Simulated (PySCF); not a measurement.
# One shape, several levels: C3H7B (SMILES C=CBC)

Wanted: a comparison of 6 runs (HF/STO-3G, B3LYP/6-31G*, PBE0/def2-SVP, TPSS/def2-TZVP, PBE/cc-pVTZ) of C3H7B. Input form: a Python script.

The results are computed with PySCF 2.14.0.

## Step 1: The system as given

C3H7B: 11 atoms, total charge 0, spin state singlet. SMILES: `C=CBC`. Geometry: relaxed at PBE0-D4/def2-TZVP. This is one conformer, not always the lowest.

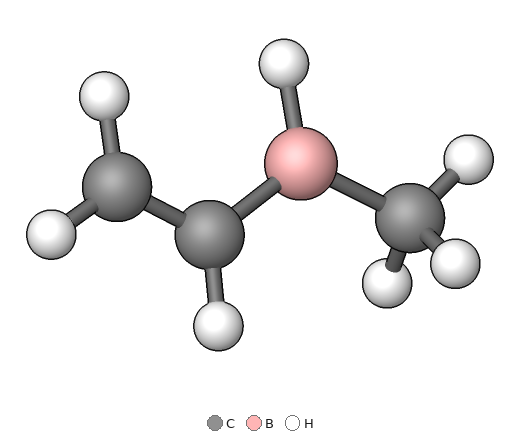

The structure, seen from a chosen angle (carbon grey, boron pink, hydrogen white).

## Step 2: Energy and gradient at HF/STO-3G (run 1)

Contents of start.xyz:

```xyz
11

C     -1.811200     0.396800     0.970100
C     -0.942800    -0.124700     0.097600
B      0.556800     0.239600     0.148600
C      1.587000    -0.368900    -0.853000
H     -2.871700     0.158400     0.964800
H     -1.475800     1.092700     1.734300
H     -1.331100    -0.818800    -0.648500
H      0.894500     1.017600     1.001800
H      1.279900    -0.144300    -1.882900
H      2.618100    -0.040700    -0.722200
H      1.561700    -1.464800    -0.790200
```

Contents of input.py:

```python
from pyscf import gto

mol = gto.M(
    atom='start.xyz',
    verbose=3,
    max_memory=1860,
    spin=0,
    charge=0,
    basis='sto-3g',
)

mf = mol.RHF()
mf.conv_tol = 1e-10
mf.kernel()
if not mf.converged:
    mf = mf.newton().run(mf.mo_coeff, mf.mo_occ)

e_final = mf.e_tot
print('E(%s) = %.9f' % ('HF', e_final))
grad = mf.nuc_grad_method().kernel()
mf.analyze()
```

The run is started by

```console
$ OMP_NUM_THREADS=1 python input.py
```

Log:

```text
converged SCF energy = -140.620438186981
[... 11 lines left out ...]
MO #2   energy= -10.9953699247897  occ= 2
[... 4 lines left out ...]
MO #7   energy= -0.740196714394079 occ= 2
[... 4 lines left out ...]
MO #12  energy= -0.486135052231839 occ= 2
[... 4 lines left out ...]
MO #17  energy= 0.405031534537897  occ= 0
[... 4 lines left out ...]
MO #22  energy= 0.725821740433067  occ= 0
[... 4 lines left out ...]
MO #27  energy= 1.04122664804593   occ= 0
[... 12 lines left out ...]
Dipole moment(X, Y, Z, Debye): -0.60251, -0.12371,  0.01626
```

Wall time 1.8 s (1 thread of Intel Xeon at 2.70GHz, shared host); peak memory 0.12 GiB.

## Step 3: Energy and forces at B3LYP/6-31G(d) (spherical functions) (run 2)

Contents of input.py:

```python
from pyscf import gto, dft

molecule = gto.M(
    atom='''
C     -1.811200     0.396800     0.970100
C     -0.942800    -0.124700     0.097600
B      0.556800     0.239600     0.148600
C      1.587000    -0.368900    -0.853000
H     -2.871700     0.158400     0.964800
H     -1.475800     1.092700     1.734300
H     -1.331100    -0.818800    -0.648500
H      0.894500     1.017600     1.001800
H      1.279900    -0.144300    -1.882900
H      2.618100    -0.040700    -0.722200
H      1.561700    -1.464800    -0.790200
''',
    verbose=4,
    max_memory=1860,
    basis='6-31g*',
    spin=0,
)

mf = dft.RKS(molecule)
mf.xc = 'b3lyp'
mf.grids.level = 5
mf.conv_tol = 1e-10
mf.kernel()
if not mf.converged:
    mf = mf.newton().run(mf.mo_coeff, mf.mo_occ)

e_tot = mf.e_tot
print(f'total energy: {e_tot:.8f} hartree')
grad = mf.nuc_grad_method().kernel()
mf.analyze()
```

The run is started by

```console
$ OMP_NUM_THREADS=1 python input.py
```

Log:

```text
PySCF version 2.14.0

[... 99 lines left out ...]
DFT Exchange-Correlation Energy =      -22.970328745313680
[... 15 lines left out ...]
MO #14  energy= -0.303768697444089 occ= 2
[... 13 lines left out ...]
MO #28  energy= 0.461187578139113  occ= 0
[... 13 lines left out ...]
MO #42  energy= 0.894113407459458  occ= 0
[... 13 lines left out ...]
MO #56  energy= 1.65243894400094   occ= 0
[... 13 lines left out ...]
MO #70  energy= 2.82690164564789   occ= 0
[... 84 lines left out ...]
Dipole moment(X, Y, Z, Debye): -0.74136, -0.31403, -0.17798
```

Run time: 28 s. Hardware: 1 thread of Intel Xeon at 2.70GHz, shared host; peak memory 0.72 GiB.

Runs 3 to 5 aren't shown in full; the table further down has their settings and results.

## Step 4: Energy and forces at PBE/cc-pVTZ (run 6)

Edit input.py of step 3 so:

```diff
@@ -1,4 +1,5 @@
+import pyscf.grad
 from pyscf import gto, dft
 
-molecule = gto.M(
+mol = gto.M(
     atom='''
@@ -16,12 +17,11 @@
 ''',
-    verbose=4,
+    verbose=3,
     max_memory=1860,
-    basis='6-31g*',
-    spin=0,
+    charge=0,
+    basis='cc-pvtz',
 )
 
-mf = dft.RKS(molecule)
-mf.xc = 'b3lyp'
+mf = dft.RKS(mol, xc='pbe')
+mf.conv_tol = 1e-10
 mf.grids.level = 5
-mf.conv_tol = 1e-10
 mf.kernel()
@@ -30,5 +30,5 @@
 
-e_tot = mf.e_tot
-print(f'total energy: {e_tot:.8f} hartree')
-grad = mf.nuc_grad_method().kernel()
+e_final = mf.e_tot
+print('E(%s) = %.9f' % ('PBE', e_final))
+grad = mf.Gradients().kernel()
 mf.analyze()
```

The run is started by

```console
$ OMP_NUM_THREADS=1 python input.py
```

Log:

```text
converged SCF energy = -143.183576982846
[... 42 lines left out ...]
MO #33  energy= 0.295066293160991  occ= 0
[... 36 lines left out ...]
MO #70  energy= 1.07481562489745   occ= 0
[... 36 lines left out ...]
MO #107 energy= 2.2147750883659    occ= 0
[... 36 lines left out ...]
MO #144 energy= 3.28247775815897   occ= 0
[... 36 lines left out ...]
MO #181 energy= 4.21553025979221   occ= 0
[... 36 lines left out ...]
MO #218 energy= 13.7275329904473   occ= 0
[... 12 lines left out ...]
Dipole moment(X, Y, Z, Debye): -0.71583, -0.33717, -0.21317
```

Run time: 5 min. Hardware: 1 thread of Intel Xeon at 2.70GHz, shared host; peak memory 1.8 GiB.

## Step 5: The series

```
run                               level  integration grid  Cartesian functions  energy (Eh)  dipole moment (D)  HOMO energy (eV)  LUMO energy (eV)  wall time
  1                           HF/STO-3G                 –                   no  -140.620438               0.62             -8.95              5.74      1.8 s
  2  B3LYP/6-31G* (spherical functions)                 5                   no  -143.357506               0.82             -7.67             -1.41       28 s
  3  B3LYP/6-31G* (Cartesian functions)                 5                  yes  -143.360245               0.82             -7.67             -1.41       30 s
  4                       PBE0/def2-SVP                 5                   no  -143.059451               0.80             -8.18             -1.52       36 s
  5                      TPSS/def2-TZVP                 5                   no  -143.435603               0.81             -7.14             -2.40    2.6 min
  6                         PBE/cc-pVTZ                 5                   no  -143.183577               0.82             -7.15             -2.58      5 min
```

## Step 6: Results

| quantity | value |
| --- | --- |
| run 6: total energy | -143.18358 Eh |
| run 6: dipole moment | 0.82 D |
| run 6: HOMO energy | -7.15 eV |
| run 6: LUMO energy | -2.58 eV |
| run 6: HOMO–LUMO gap | 4.57 eV |
| run 6: largest force on an atom | 0.414 eV/Å |

**Reading.** The dipole moment (its size) runs from 0.62 D (HF/STO-3G) to 0.82 D (B3LYP/6-31G*). The two ends differ in method and basis. The HOMO–LUMO gap runs from 4.57 eV (PBE/cc-pVTZ) to 14.69 eV (HF/STO-3G). Totals of different functionals can't be ranked against each other. In run 1 the basis is minimal, so the values are rough. All runs together took 9.2 min, the longest 5 min.
